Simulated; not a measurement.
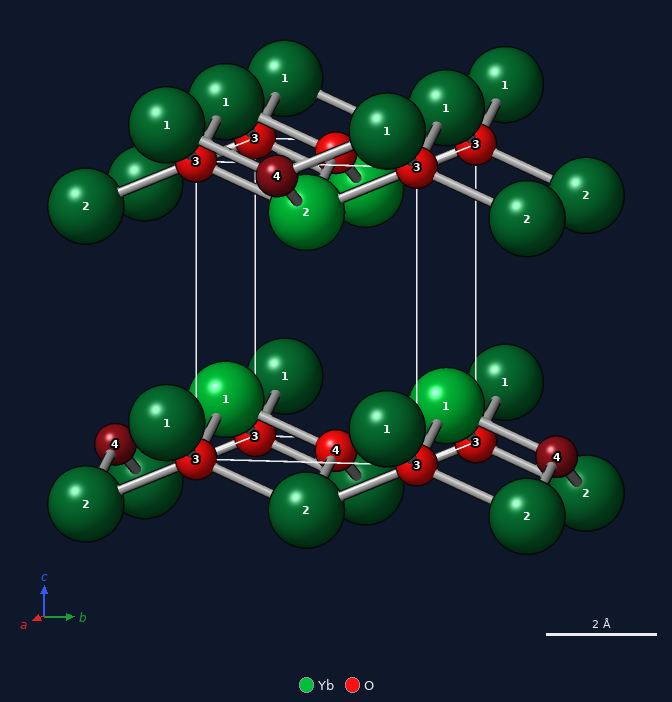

The starting structure (ball-and-stick view of the cell of the calculation, seen slightly off an axis; neighbours outside the cell are drawn fainter; atoms are numbered from 1 in the order of the input). An atom can appear more than once, as a periodic image.

# Geometry relaxation of YbO (part 1 of 2)

- system: YbO (P4/nmm, 4 atoms in the cell)
- method: DFT PBE, scalar-relativistic, plane waves, PAW, no spin polarisation

The structure was built on a prototype by a generator; it need not be a known phase. It belongs to a series of runs on one base structure; here: volume × 1.040. Figures and captions count atoms from 1; the log counts them from 0 in places.

**Output**
```
Engine: dft, aarch64-unknown-linux-gnu
Pseudopotentials: kind: paw
Pseudopotential: Yb, paw, valence charge 24, recommended cutoff 420 eV (normal), Yb.paw
Pseudopotential: O, paw, valence charge 6, recommended cutoff 420 eV (normal), O.paw
Functional definition: PBE
  parameter kappa = 0.804
  parameter beta = 0.06672455060314922
  exchange = pbe_x(kappa = kappa, mu = beta*pi^2/3)
  correlation = pbe_c(beta = beta)
Crystal: 4 atoms, lattice volume = 94.022 Å³
Basis set: ecut = 420 eV, 1827 PW (Γ), exchange–correlation on 60×60×80 points (8 copies of the dense FFT grid, shifted against one another)
Bands: 36, of which v1, the nominal top of the filled ones, is band 30 counted from 1 (29 counted from 0)
Symmetry: 16 space group operations
Space group: P4/nmm (ITA 129), of the structure as read, at distance tolerance 4.5e-5 Å
k-points: 60 of 384
Non-local potential: Yb, projectors of the file, l = 0: 3, l = 1: 2, l = 2: 2, l = 3: 3
Non-local potential: O, projectors of the file, l = 0: 2, l = 1: 2, l = 2: 1
PAW form: soft (Blöchl's): semilocal exchange-correlation on the pseudo side does not see the compensation charge
PAW one-centre angular grid: Yb, 590 points (default); XC on 64 Gauss nodes
PAW one-centre angular grid: O, 110 points (default); XC on 64 Gauss nodes
Initial density: superposition of atomic densities (neutral atoms: chi_scale 0, normalization atom), corrected by the library's trained network
Initial wavefunctions: pseudopotential atomic-orbital guess
Functional: x = pbe(κ = 0.804, μ = 0.2195149727645171), c = pbe(β = 0.06672455060314922)
SCF iter   1: F=—  HF=-28730.430632 eV  |F-HF|=—  |Δ(HF+E_count)|=         —  Δρ=1.77e-2  dr2=3.11e-1  ethr=1.77e-3  ⟨swp⟩=5.8  Hψ=8348  notcnv=0  defer=6
preconditioner: auto → LDOS  [metal: Δε(μ)=0.002 eV  Ē_g=10.550 eV  σ=0.050 eV  W_gap=0.02  n_scr=28 (ndim 8)  ℏωp=28.7 eV  f_vac=0.345  D(μ)=17.92/eV (n_scr^D=310)  β→1.0]
SCF iter   2: F=—  HF=-28730.433108 eV  |F-HF|=—  |Δ(HF+E_count)|=   2.48e-3  Δρ=1.91e-2  dr2=3.38e-1  ethr=5.19e-4  ⟨swp⟩=3.0  Hψ=4846  notcnv=0  defer=84
SCF iter   3: F=—  HF=-28730.392095 eV  |F-HF|=—  |Δ(HF+E_count)|=   4.10e-2  Δρ=3.10e-3  dr2=9.09e-3  ethr=5.19e-4  ⟨swp⟩=3.8  Hψ=3320  notcnv=0  defer=84
SCF iter   4: F=—  HF=-28730.394148 eV  |F-HF|=—  |Δ(HF+E_count)|=   2.05e-3  Δρ=4.83e-3  dr2=1.90e-2  ethr=1.51e-5  ⟨swp⟩=2.2  Hψ=3789  notcnv=0  defer=83
SCF iter   5: F=—  HF=-28730.392619 eV  |F-HF|=—  |Δ(HF+E_count)|=   1.53e-3  Δρ=2.98e-3  dr2=7.96e-3  ethr=1.51e-5  ⟨swp⟩=1.0  Hψ=2105  notcnv=0  defer=83
SCF iter   6: F=—  HF=-28730.391977 eV  |F-HF|=—  |Δ(HF+E_count)|=   6.42e-4  Δρ=1.14e-3  dr2=1.26e-3  ethr=1.33e-5  ⟨swp⟩=1.0  Hψ=2420  notcnv=0  defer=83
SCF iter   7: F=—  HF=-28730.391848 eV  |F-HF|=—  |Δ(HF+E_count)|=   1.29e-4  Δρ=8.94e-4  dr2=6.36e-4  ethr=2.10e-6  ⟨swp⟩=1.7  Hψ=2406  notcnv=0  defer=83
SCF iter   8: F=—  HF=-28730.391807 eV  |F-HF|=—  |Δ(HF+E_count)|=   4.08e-5  Δρ=4.94e-4  dr2=2.27e-4  ethr=1.06e-6  ⟨swp⟩=2.1  Hψ=3405  notcnv=0  defer=83
SCF iter   9: F=—  HF=-28730.391760 eV  |F-HF|=—  |Δ(HF+E_count)|=   4.77e-5  Δρ=1.22e-4  dr2=1.19e-5  ethr=3.78e-7  ⟨swp⟩=2.0  Hψ=3076  notcnv=0  defer=83
SCF iter  10: F=—  HF=-28730.391691 eV  |F-HF|=—  |Δ(HF+E_count)|=   6.91e-5  Δρ=6.93e-5  dr2=4.24e-6  ethr=1.98e-8  ⟨swp⟩=1.7  Hψ=2474  notcnv=0  defer=83
SCF iter  11: F=—  HF=-28730.391691 eV  |F-HF|=—  |Δ(HF+E_count)|=   1.31e-7  Δρ=6.83e-5  dr2=4.48e-6  ethr=7.07e-9  ⟨swp⟩=2.4  Hψ=3337  notcnv=0  defer=83
SCF iter  12: F=—  HF=-28730.391690 eV  |F-HF|=—  |Δ(HF+E_count)|=   1.83e-7  Δρ=1.51e-5  dr2=2.47e-7  ethr=7.07e-9  ⟨swp⟩=1.1  Hψ=2078  notcnv=0  defer=83
SCF iter  13: F=-28730.391690 eV  HF=-28730.391690 eV  |F-HF|=8.40e-10  |Δ(HF+E_count)|=   6.81e-8  Δρ=2.12e-6  dr2=4.75e-9  ethr=1.67e-10  ⟨swp⟩=15.3  Hψ=18641  notcnv=0
SCF 1 converged in 13 iterations: F = -28730.391690 eV  dr2 = 4.75e-9
  greatest PAW one-centre occupation: 0.997 electrons in one spin orbital (limit 2), on the Yb atom at site 1 (counted from 0), in its partial waves of l = 0
relax step   1: F+E_penalty+E_count = -28730.39169042 eV  Δ(F+E_penalty+E_count) = +0.000e0 eV  max|allowed force component| = 2.103e-1 eV/Å  Δτ_max = 0.0000 Å  P = -1.496 GPa  Ω = 94.022 Å³  fix = [volume]  reactions: volume -1.496 GPa  (13 SCF iters, dr2 threshold 1.00e-7 eV, accepted)
Initial density: handed on by an earlier stage of this run
Initial wavefunctions: those handed on with the density
iter 1 solved again at ethr=1.76e-5 eV; its pass at ethr=3.10e-3 eV (dr2=1.05e-2 eV) is discarded
SCF iter   1: F=—  HF=-28730.397452 eV  |F-HF|=—  |Δ(HF+E_count)|=         —  Δρ=3.52e-3  dr2=8.72e-3  ethr=1.76e-5  ⟨swp⟩=2.2  Hψ=11304  notcnv=0
preconditioner: auto → LDOS  [metal: Δε(μ)=0.017 eV  Ē_g=10.705 eV  σ=0.050 eV  W_gap=0.18  n_scr=28 (ndim 8)  ℏωp=28.7 eV  f_vac=0.347  D(μ)=13.85/eV (n_scr^D=228)  β→1.0]
SCF iter   2: F=—  HF=-28730.398043 eV  |F-HF|=—  |Δ(HF+E_count)|=   5.92e-4  Δρ=3.95e-3  dr2=1.43e-2  ethr=1.45e-5  ⟨swp⟩=2.0  Hψ=4236  notcnv=0
SCF iter   3: F=—  HF=-28730.396786 eV  |F-HF|=—  |Δ(HF+E_count)|=   1.26e-3  Δρ=1.55e-3  dr2=2.18e-3  ethr=1.45e-5  ⟨swp⟩=2.2  Hψ=3408  notcnv=0
SCF iter   4: F=—  HF=-28730.396547 eV  |F-HF|=—  |Δ(HF+E_count)|=   2.39e-4  Δρ=2.45e-4  dr2=9.10e-5  ethr=3.63e-6  ⟨swp⟩=2.4  Hψ=2959  notcnv=0
SCF iter   5: F=—  HF=-28730.396533 eV  |F-HF|=—  |Δ(HF+E_count)|=   1.41e-5  Δρ=7.11e-4  dr2=4.89e-4  ethr=1.52e-7  ⟨swp⟩=2.0  Hψ=3965  notcnv=0
SCF iter   6: F=—  HF=-28730.396520 eV  |F-HF|=—  |Δ(HF+E_count)|=   1.23e-5  Δρ=7.00e-4  dr2=4.74e-4  ethr=1.52e-7  ⟨swp⟩=2.0  Hψ=3892  notcnv=0
SCF iter   7: F=—  HF=-28730.396475 eV  |F-HF|=—  |Δ(HF+E_count)|=   4.51e-5  Δρ=2.03e-4  dr2=3.92e-5  ethr=1.52e-7  ⟨swp⟩=2.0  Hψ=2995  notcnv=0
SCF iter   8: F=—  HF=-28730.396472 eV  |F-HF|=—  |Δ(HF+E_count)|=   3.10e-6  Δρ=5.74e-5  dr2=2.96e-6  ethr=6.53e-8  ⟨swp⟩=1.0  Hψ=2160  notcnv=0
SCF iter   9: F=—  HF=-28730.396472 eV  |F-HF|=—  |Δ(HF+E_count)|=   1.35e-7  Δρ=3.05e-5  dr2=6.51e-7  ethr=4.93e-9  ⟨swp⟩=2.3  Hψ=3807  notcnv=0
SCF iter  10: F=-28730.396472 eV  HF=-28730.396472 eV  |F-HF|=1.24e-7  |Δ(HF+E_count)|=   2.39e-8  Δρ=1.53e-5  dr2=1.84e-7  ethr=6.67e-10  ⟨swp⟩=10.2  Hψ=18240  notcnv=0
SCF 2 converged in 10 iterations: F = -28730.396472 eV  dr2 = 1.84e-7
relax step   2: F+E_penalty+E_count = -28730.39647201 eV  Δ(F+E_penalty+E_count) = -4.782e-3 eV  max|allowed force component| = 1.032e-1 eV/Å  Δτ_max = 0.0290 Å  P = -0.183 GPa  Ω = 94.022 Å³  energy of the carried Pulay correction = -1.070e-16 eV  fix = [volume]  reactions: volume -0.183 GPa  (10 SCF iters, dr2 threshold 4.00e-7 eV, accepted)
iter 1 solved again at ethr=6.27e-6 eV; its pass at ethr=3.10e-3 eV (dr2=3.76e-3 eV) is discarded
SCF iter   1: F=—  HF=-28730.398156 eV  |F-HF|=—  |Δ(HF+E_count)|=         —  Δρ=2.01e-3  dr2=3.76e-3  ethr=6.27e-6  ⟨swp⟩=1.9  Hψ=9475  notcnv=0
preconditioner: auto → LDOS  [metal: Δε(μ)=0.015 eV  Ē_g=10.669 eV  σ=0.050 eV  W_gap=0.16  n_scr=28 (ndim 8)  ℏωp=28.7 eV  f_vac=0.343  D(μ)=14.55/eV (n_scr^D=228)  β→1.0]
SCF iter   2: F=—  HF=-28730.398366 eV  |F-HF|=—  |Δ(HF+E_count)|=   2.10e-4  Δρ=2.24e-3  dr2=5.09e-3  ethr=6.26e-6  ⟨swp⟩=2.2  Hψ=3880  notcnv=0
SCF iter   3: F=—  HF=-28730.397805 eV  |F-HF|=—  |Δ(HF+E_count)|=   5.61e-4  Δρ=3.65e-4  dr2=1.35e-4  ethr=6.26e-6  ⟨swp⟩=2.6  Hψ=3731  notcnv=0
SCF iter   4: F=—  HF=-28730.397733 eV  |F-HF|=—  |Δ(HF+E_count)|=   7.22e-5  Δρ=4.26e-4  dr2=1.62e-4  ethr=2.25e-7  ⟨swp⟩=2.8  Hψ=3882  notcnv=0
SCF iter   5: F=—  HF=-28730.397724 eV  |F-HF|=—  |Δ(HF+E_count)|=   8.71e-6  Δρ=2.78e-4  dr2=6.57e-5  ethr=2.25e-7  ⟨swp⟩=1.0  Hψ=2160  notcnv=0
SCF iter   6: F=—  HF=-28730.397716 eV  |F-HF|=—  |Δ(HF+E_count)|=   8.63e-6  Δρ=1.20e-4  dr2=1.21e-5  ethr=1.10e-7  ⟨swp⟩=1.1  Hψ=2168  notcnv=0
SCF iter   7: F=—  HF=-28730.397714 eV  |F-HF|=—  |Δ(HF+E_count)|=   1.81e-6  Δρ=6.35e-5  dr2=3.02e-6  ethr=2.02e-8  ⟨swp⟩=2.4  Hψ=3057  notcnv=0
SCF iter   8: F=-28730.397713 eV  HF=-28730.397714 eV  |F-HF|=3.04e-7  |Δ(HF+E_count)|=   3.24e-7  Δρ=1.15e-5  dr2=1.02e-7  ethr=6.67e-10  ⟨swp⟩=10.8  Hψ=21192  notcnv=0
SCF 3 converged in 8 iterations: F = -28730.397713 eV  dr2 = 1.02e-7
relax step   3: F+E_penalty+E_count = -28730.39771329 eV  Δ(F+E_penalty+E_count) = -1.241e-3 eV  max|allowed force component| = 9.678e-3 eV/Å  Δτ_max = 0.0102 Å  P = -0.507 GPa  Ω = 94.022 Å³  fix = [volume]  reactions: volume -0.507 GPa  (8 SCF iters, dr2 threshold 4.00e-7 eV, accepted)
Basis set: ecut = 420 eV, 1843 PW (Γ), exchange–correlation on 60×60×80 points (8 copies of the dense FFT grid, shifted against one another)
iter 1 solved again at ethr=2.48e-6 eV; its pass at ethr=3.10e-3 eV (dr2=1.49e-3 eV) is discarded
SCF iter   1: F=—  HF=-28730.398141 eV  |F-HF|=—  |Δ(HF+E_count)|=         —  Δρ=1.20e-3  dr2=1.52e-3  ethr=2.48e-6  ⟨swp⟩=2.4  Hψ=10549  notcnv=0
preconditioner: auto → LDOS  [metal: Δε(μ)=0.015 eV  Ē_g=10.675 eV  σ=0.050 eV  W_gap=0.17  n_scr=28 (ndim 8)  ℏωp=28.7 eV  f_vac=0.344  D(μ)=14.43/eV (n_scr^D=228)  β→1.0]
SCF iter   2: F=—  HF=-28730.398203 eV  |F-HF|=—  |Δ(HF+E_count)|=   6.24e-5  Δρ=1.17e-3  dr2=1.47e-3  ethr=2.48e-6  ⟨swp⟩=2.0  Hψ=3748  notcnv=0
SCF iter   3: F=—  HF=-28730.398029 eV  |F-HF|=—  |Δ(HF+E_count)|=   1.75e-4  Δρ=2.51e-4  dr2=7.73e-5  ethr=2.45e-6  ⟨swp⟩=1.8  Hψ=3443  notcnv=0
SCF iter   4: F=—  HF=-28730.397960 eV  |F-HF|=—  |Δ(HF+E_count)|=   6.85e-5  Δρ=3.84e-4  dr2=1.35e-4  ethr=1.29e-7  ⟨swp⟩=2.0  Hψ=3893  notcnv=0
SCF iter   5: F=—  HF=-28730.397954 eV  |F-HF|=—  |Δ(HF+E_count)|=   6.57e-6  Δρ=2.65e-4  dr2=5.91e-5  ethr=1.29e-7  ⟨swp⟩=1.0  Hψ=2162  notcnv=0
SCF iter   6: F=—  HF=-28730.397950 eV  |F-HF|=—  |Δ(HF+E_count)|=   3.16e-6  Δρ=1.58e-4  dr2=2.04e-5  ethr=9.86e-8  ⟨swp⟩=1.0  Hψ=2164  notcnv=0
SCF iter   7: F=—  HF=-28730.397947 eV  |F-HF|=—  |Δ(HF+E_count)|=   3.34e-6  Δρ=6.41e-5  dr2=3.30e-6  ethr=3.40e-8  ⟨swp⟩=1.9  Hψ=2347  notcnv=0
SCF iter   8: F=—  HF=-28730.397947 eV  |F-HF|=—  |Δ(HF+E_count)|=   2.97e-7  Δρ=2.27e-5  dr2=4.53e-7  ethr=5.49e-9  ⟨swp⟩=2.1  Hψ=3863  notcnv=0
SCF iter   9: F=—  HF=-28730.397947 eV  |F-HF|=—  |Δ(HF+E_count)|=   1.01e-7  Δρ=1.40e-5  dr2=1.78e-7  ethr=7.55e-10  ⟨swp⟩=2.1  Hψ=3334  notcnv=0
SCF iter  10: F=—  HF=-28730.397947 eV  |F-HF|=—  |Δ(HF+E_count)|=   3.93e-9  Δρ=7.61e-6  dr2=5.29e-8  ethr=2.96e-10  ⟨swp⟩=1.4  Hψ=2367  notcnv=0
SCF iter  11: F=-28730.397947 eV  HF=-28730.397947 eV  |F-HF|=1.02e-10  |Δ(HF+E_count)|=   1.13e-9  Δρ=9.63e-7  dr2=6.68e-10  ethr=7.38e-11  ⟨swp⟩=9.5  Hψ=17128  notcnv=0
SCF 4 converged in 11 iterations: F = -28730.397947 eV  dr2 = 6.68e-10
relax step   4: F+E_penalty+E_count = -28730.39794663 eV  Δ(F+E_penalty+E_count) = -2.333e-4 eV  max|allowed force component| = 4.542e-3 eV/Å  Δτ_max = 0.0028 Å  P = -0.497 GPa  Ω = 94.022 Å³  fix = [volume]  reactions: volume -0.497 GPa  (11 SCF iters, dr2 threshold 4.43e-8 eV, accepted)
Initial wavefunctions: pseudopotential atomic-orbital guess (no wavefunctions were taken with the density)
iter 1 solved again at ethr=1.38e-7 eV; its pass at ethr=3.10e-3 eV (dr2=8.29e-5 eV) is discarded
SCF iter   1: F=—  HF=-28730.398052 eV  |F-HF|=—  |Δ(HF+E_count)|=         —  Δρ=6.09e-5  dr2=2.83e-7  ethr=1.38e-7  ⟨swp⟩=4.0  Hψ=15837  notcnv=0
preconditioner: auto → LDOS  [metal: Δε(μ)=0.015 eV  Ē_g=10.683 eV  σ=0.050 eV  W_gap=0.17  n_scr=28 (ndim 8)  ℏωp=28.7 eV  f_vac=0.344  D(μ)=14.19/eV (n_scr^D=228)  β→1.0]
SCF iter   2: F=—  HF=-28730.398014 eV  |F-HF|=—  |Δ(HF+E_count)|=   3.80e-5  Δρ=1.30e-5  dr2=1.45e-7  ethr=4.72e-10  ⟨swp⟩=2.9  Hψ=4653  notcnv=0
SCF iter   3: F=—  HF=-28730.398014 eV  |F-HF|=—  |Δ(HF+E_count)|=   1.56e-9  Δρ=1.30e-5  dr2=1.89e-7  ethr=2.41e-10  ⟨swp⟩=2.0  Hψ=3834  notcnv=0
SCF iter   4: F=—  HF=-28730.398014 eV  |F-HF|=—  |Δ(HF+E_count)|=   1.49e-8  Δρ=2.50e-6  dr2=5.16e-9  ethr=2.41e-10  ⟨swp⟩=2.5  Hψ=3792  notcnv=0
SCF iter   5: F=—  HF=-28730.398014 eV  |F-HF|=—  |Δ(HF+E_count)|=  9.20e-10  Δρ=2.26e-6  dr2=3.69e-9  ethr=8.61e-12  ⟨swp⟩=2.0  Hψ=3746  notcnv=0
SCF iter   6: F=—  HF=-28730.398014 eV  |F-HF|=—  |Δ(HF+E_count)|=  4.04e-10  Δρ=1.73e-6  dr2=2.57e-9  ethr=6.15e-12  ⟨swp⟩=1.1  Hψ=2166  notcnv=0
SCF iter   7: F=—  HF=-28730.398014 eV  |F-HF|=—  |Δ(HF+E_count)|=  3.49e-10  Δρ=1.31e-6  dr2=1.41e-9  ethr=4.28e-12  ⟨swp⟩=1.1  Hψ=2169  notcnv=0
SCF iter   8: F=—  HF=-28730.398014 eV  |F-HF|=—  |Δ(HF+E_count)|=  1.16e-10  Δρ=6.36e-7  dr2=3.70e-10  ethr=2.36e-12  ⟨swp⟩=1.2  Hψ=2172  notcnv=0
SCF iter   9: F=-28730.398014 eV  HF=-28730.398014 eV  |F-HF|=1.46e-11  |Δ(HF+E_count)|=  1.46e-11  Δρ=1.36e-7  dr2=1.41e-11  ethr=1.00e-12  ⟨swp⟩=7.4  Hψ=13186  notcnv=0
SCF 5 converged in 9 iterations: F = -28730.398014 eV  dr2 = 1.41e-11
relax step   5: F+E_penalty+E_count = -28730.39801417 eV  Δ(F+E_penalty+E_count) = -6.754e-5 eV  max|allowed force component| = 4.564e-3 eV/Å  Δτ_max = 0.0000 Å  P = -0.496 GPa  Ω = 94.022 Å³  fix = [volume]  reactions: volume -0.496 GPa  stress off target by 1.05e-1 GPa on what of the cell is left free  SCF on the basis re-selected at this cell (its energy is not comparable with the rows above)  (9 SCF iters)
basis re-selected at this cell: Δ(F+E_penalty+E_count) = -6.754e-5 eV, ΔP = +0.001 GPa vs the last step (what re-selecting the basis moved, of the pressure what is left beyond the Pulay correction that the steps carried, after the strain that the cell walked since its last selection, with what the two solves' SCF thresholds leave and, on support functions, any second-order correction that the steps lacked; it is no measure of the basis error at this ecutwfc). This SCF's stress stands 1.05e-1 GPa from its target on what of the cell is left free (relax.cell.stress_tol is 1.00e-1 GPa) and its largest allowed force component is 4.56e-3 eV/Å (relax.f_tol is 1.00e-2 eV/Å): not within both, so this SCF does not close the relaxation
Basis set: ecut = 420 eV, 1851 PW (Γ), exchange–correlation on 60×60×80 points (8 copies of the dense FFT grid, shifted against one another)
iter 1 solved again at ethr=2.41e-6 eV; its pass at ethr=3.10e-3 eV (dr2=1.45e-3 eV) is discarded
SCF iter   1: F=—  HF=-28730.398334 eV  |F-HF|=—  |Δ(HF+E_count)|=         —  Δρ=1.16e-3  dr2=1.47e-3  ethr=2.41e-6  ⟨swp⟩=2.1  Hψ=10394  notcnv=0
preconditioner: auto → LDOS  [metal: Δε(μ)=0.015 eV  Ē_g=10.679 eV  σ=0.050 eV  W_gap=0.17  n_scr=28 (ndim 8)  ℏωp=28.7 eV  f_vac=0.344  D(μ)=14.44/eV (n_scr^D=228)  β→1.0]
SCF iter   2: F=—  HF=-28730.398413 eV  |F-HF|=—  |Δ(HF+E_count)|=   7.92e-5  Δρ=1.19e-3  dr2=1.50e-3  ethr=2.41e-6  ⟨swp⟩=2.0  Hψ=3760  notcnv=0
SCF iter   3: F=—  HF=-28730.398231 eV  |F-HF|=—  |Δ(HF+E_count)|=   1.82e-4  Δρ=2.71e-4  dr2=8.97e-5  ethr=2.41e-6  ⟨swp⟩=1.2  Hψ=2413  notcnv=0
SCF iter   4: F=—  HF=-28730.398154 eV  |F-HF|=—  |Δ(HF+E_count)|=   7.70e-5  Δρ=2.24e-4  dr2=4.30e-5  ethr=1.50e-7  ⟨swp⟩=2.0  Hψ=3901  notcnv=0
SCF iter   5: F=—  HF=-28730.398151 eV  |F-HF|=—  |Δ(HF+E_count)|=   2.91e-6  Δρ=2.59e-4  dr2=5.90e-5  ethr=7.16e-8  ⟨swp⟩=2.2  Hψ=3820  notcnv=0
SCF iter   6: F=—  HF=-28730.398150 eV  |F-HF|=—  |Δ(HF+E_count)|=   7.97e-7  Δρ=2.32e-4  dr2=4.64e-5  ethr=7.16e-8  ⟨swp⟩=1.0  Hψ=2160  notcnv=0
SCF iter   7: F=—  HF=-28730.398146 eV  |F-HF|=—  |Δ(HF+E_count)|=   4.61e-6  Δρ=9.50e-5  dr2=7.54e-6  ethr=7.16e-8  ⟨swp⟩=1.0  Hψ=2160  notcnv=0
SCF iter   8: F=—  HF=-28730.398145 eV  |F-HF|=—  |Δ(HF+E_count)|=   1.58e-7  Δρ=3.88e-5  dr2=9.90e-7  ethr=1.26e-8  ⟨swp⟩=2.2  Hψ=3844  notcnv=0
SCF iter   9: F=—  HF=-28730.398145 eV  |F-HF|=—  |Δ(HF+E_count)|=   6.84e-8  Δρ=1.19e-5  dr2=1.32e-7  ethr=1.65e-9  ⟨swp⟩=2.0  Hψ=3265  notcnv=0
SCF iter  10: F=-28730.398145 eV  HF=-28730.398145 eV  |F-HF|=5.02e-9  |Δ(HF+E_count)|=   2.09e-8  Δρ=2.96e-6  dr2=4.89e-9  ethr=4.59e-11  ⟨swp⟩=8.5  Hψ=17932  notcnv=0
SCF 6 converged in 10 iterations: F = -28730.398145 eV  dr2 = 4.89e-9
```

Time and hardware: the PBE fixed-volume relaxation behind this (4 atoms in its input) took 57 s (wall time) on 2 threads of Arm Neoverse V2, with a peak memory of 0.47 GiB. Launch command: `dft run input.yaml --threads 2 --pin off --max-ram 2662MiB --backend cpu --events-out ev --progress --plain --runs-dir out`. The host was shared, so the time is rough. The program was a development build.
